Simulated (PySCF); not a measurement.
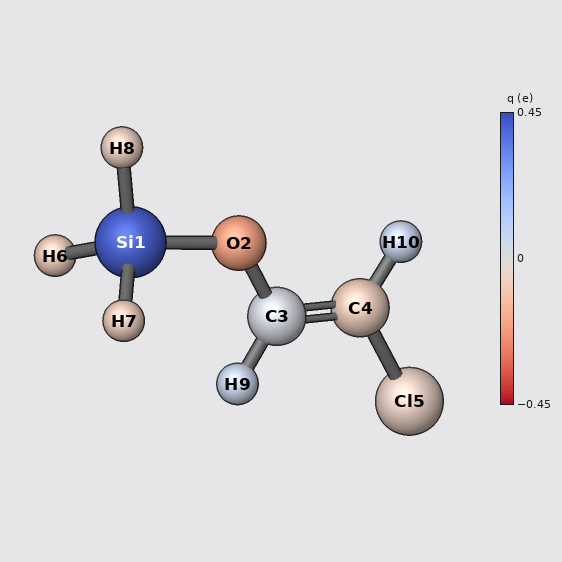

Atoms are coloured by their Hirshfeld charges. The computed structure is the end point of a PBE0-D3(BJ)/def2-SVP optimisation. No frequency run is at hand to confirm it as a minimum. Level of theory: PBE0/pcSseg-1 in cyclohexane (IEF-PCM) (PySCF 2.14.0).

List the Hirshfeld charges.

```csv
atom,value (e)
Si1,0.40
O2,−0.20
C3,0.02
C4,−0.07
Cl5,−0.05
H6,−0.07
H7,−0.07
H8,−0.06
H9,0.05
H10,0.06
```

Time and hardware: the PBE0/pcSseg-1 NMR shielding run behind this (10 atoms in its input) took 9.2 s on one thread of Arm Neoverse V1, with a peak memory of 0.67 GiB. The host was shared with other jobs, which can slow a run.
